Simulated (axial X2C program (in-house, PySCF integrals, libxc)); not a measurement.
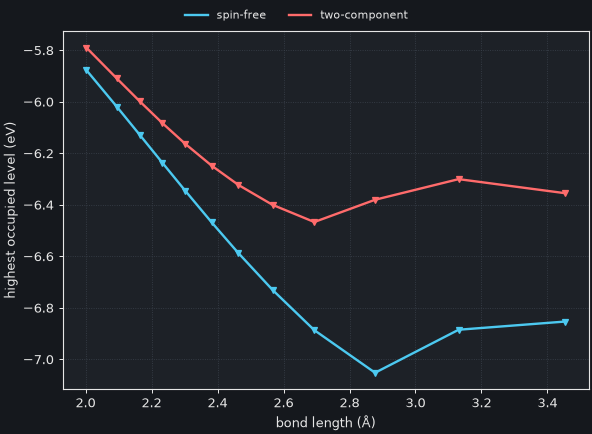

Highest occupied level of AtBe without and with spin-orbit coupling, each for the lowest determinant of its search. Two-component run: Diatomic molecule, all-electron two-component X2C with atomic mean field, collinear spin, one determinant with the occupation by ω held, closed shells restricted. Computed with an in-house axial X2C program; basis dyall-cv3z; with the Gaunt term; method r2SCAN0; Ω = 1/2. The other run uses one-electron spin-free X2C with complex orbitals, without the two-electron relativistic terms, so the difference isn't spin-orbit coupling alone; electrons beyond closed shells σ↑. Straight lines join the computed points.

Order the curves at 2.88 Å, where they differ most.

Answer. spin-free −7.05, two-component −6.38 eV, from lowest to highest.

Give the values at the computed points.

Answer. In eV:
| bond length (Å) | spin-free | two-component |
| --- | --- | --- |
| 2.00 | −5.88 | −5.79 |
| 2.09 | −6.02 | −5.91 |
| 2.16 | −6.13 | −6.00 |
| 2.23 | −6.24 | −6.08 |
| 2.30 | −6.34 | −6.16 |
| 2.38 | −6.47 | −6.25 |
| 2.46 | −6.59 | −6.32 |
| 2.57 | −6.73 | −6.40 |
| 2.69 | −6.89 | −6.47 |
| 2.88 | −7.05 | −6.38 |
| 3.13 | −6.88 | −6.30 |
| 3.45 | −6.85 | −6.35 |

Caveats, for all or some of the runs: functional without a current term on a determinant with orbital currents, of the molecule or an atom.

Timing: of two timed runs behind this (inputs of 2 atoms), the shorter took 10 s of wall time and the longer 13 s, on 2 threads of Arm Neoverse V1. The hosts were shared with other jobs, which can slow a run.
